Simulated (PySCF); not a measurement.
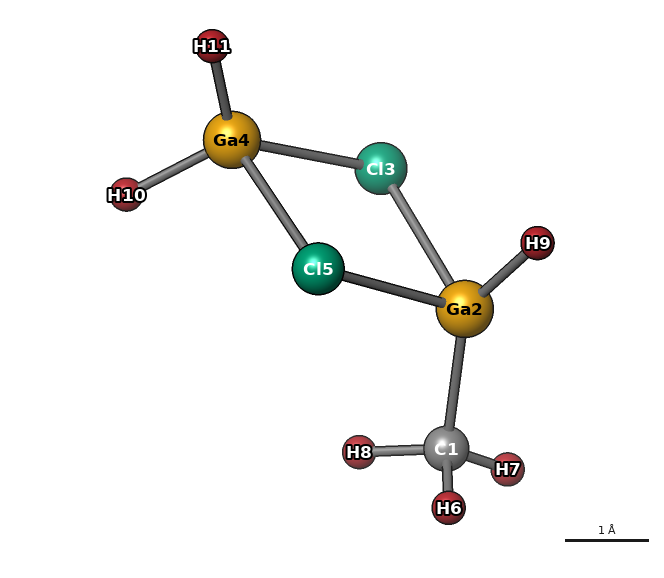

Numbered structure. Geometry: a frame of a GFN2-xTB molecular-dynamics simulation, not a minimum.

What are the angles C1–Ga2–Cl3, C1–Ga2–Cl5, C1–Ga2–H9, Ga2–C1–H7, Ga2–C1–H8, Ga2–Cl3–Ga4, Cl3–Ga4–Cl5, Cl3–Ga4–H10, Cl3–Ga4–H11, Cl5–Ga2–H9, Cl5–Ga4–H10, Cl5–Ga4–H11?

| angle | degrees |
| --- | --- |
| C1–Ga2–Cl3 | 109.1 |
| C1–Ga2–Cl5 | 112.5 |
| C1–Ga2–H9 | 145.2 |
| Ga2–C1–H7 | 115.8 |
| Ga2–C1–H8 | 109.7 |
| Ga2–Cl3–Ga4 | 96.9 |
| Cl3–Ga4–Cl5 | 83.1 |
| Cl3–Ga4–H10 | 113.9 |
| Cl3–Ga4–H11 | 127.5 |
| Cl5–Ga2–H9 | 89.4 |
| Cl5–Ga4–H10 | 105.3 |
| Cl5–Ga4–H11 | 106.0 |

Run time: the PBE0/pcSseg-1 NMR shielding run behind this (11 atoms in its input) took 61 s on one thread (processor not recorded).
